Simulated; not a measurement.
# Simulated scanning tunnelling microscopy of CO₂ on 2H-MoS₂, top site

Constant-current images of CO₂ on 2H-MoS₂, top site, simulated with PBE-D4, 6 × 6 k-points in the plane, at a sample bias of −2 V and +2 V. Heights count from the topmost atom.

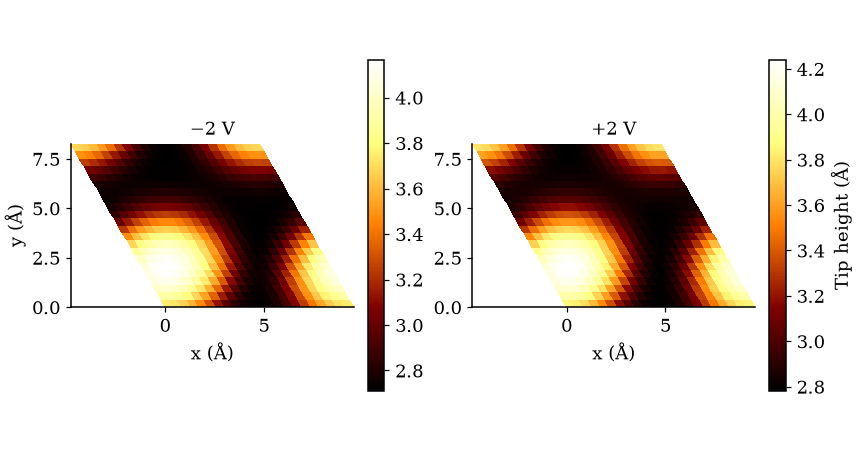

At −2 V, where electrons tunnel out of filled states of the sample, the tip stands highest over a C atom of the outermost layer, and its height varies by 1.46 Å. At +2 V, where electrons tunnel into empty states of the sample, the tip stands highest over a C atom of the outermost layer, and its height varies by 1.46 Å. Both polarities show the maximum at the same kind of site. The images rest on the density of states at the tip's centre (Tersoff–Hamann), without a real tip's shape or forces.

Run time: 9 min on 4 threads of Arm Neoverse V2, shared host (SCF and DOS, PBE-D4, Mo9CS18O2, 30 atoms, k-mesh 6×6×1, cutoff 420 eV).
